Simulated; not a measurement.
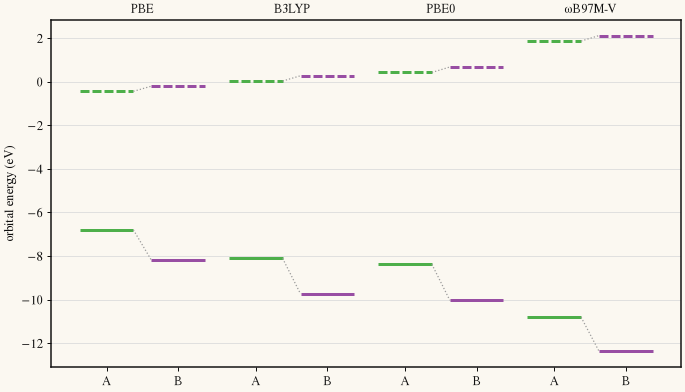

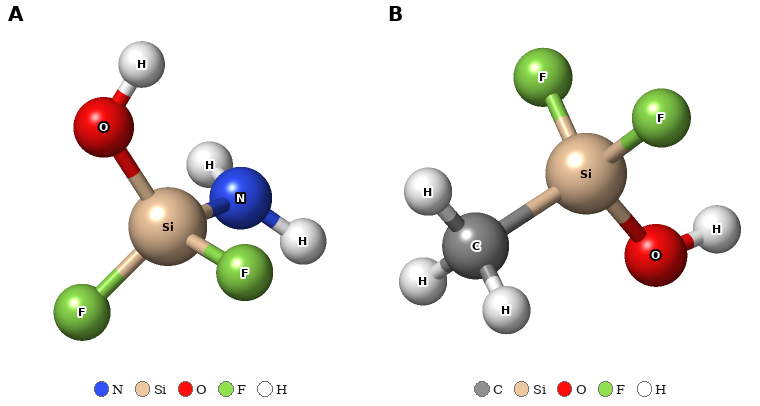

One change: A, SiNH₃OF₂ (SMILES N[Si](O)(F)F), becomes B, CH₄F₂OSi (SMILES C[Si](O)(F)F). NH₂ on Si is replaced by CH₃. HOMO (solid) and LUMO (dashed) computed in def2-TZVPP at PBE0-D4/def2-TZVP geometries, both minima by their frequencies, gas phase. Empty levels above zero depend strongly on the basis.

What does the change do to HOMO and LUMO?

PBE: the HOMO falls by 1.39 eV, the LUMO rises by 0.24 eV, and the separation goes from 6.36 to 7.98 eV. B3LYP: the HOMO falls by 1.63 eV, the LUMO rises by 0.24 eV, and the separation goes from 8.14 to 10.01 eV. PBE0: the HOMO falls by 1.65 eV, the LUMO rises by 0.25 eV, and the separation goes from 8.80 to 10.70 eV. ωB97M-V: the HOMO falls by 1.56 eV, the LUMO rises by 0.25 eV, and the separation goes from 12.67 to 14.49 eV.

Do the functionals agree on the effect?

They agree on the direction for both levels; the HOMO shift lies between −1.65 and −1.39 eV and the LUMO shift between 0.24 and 0.25 eV, while the separations themselves differ by up to 6.5 eV between functionals.
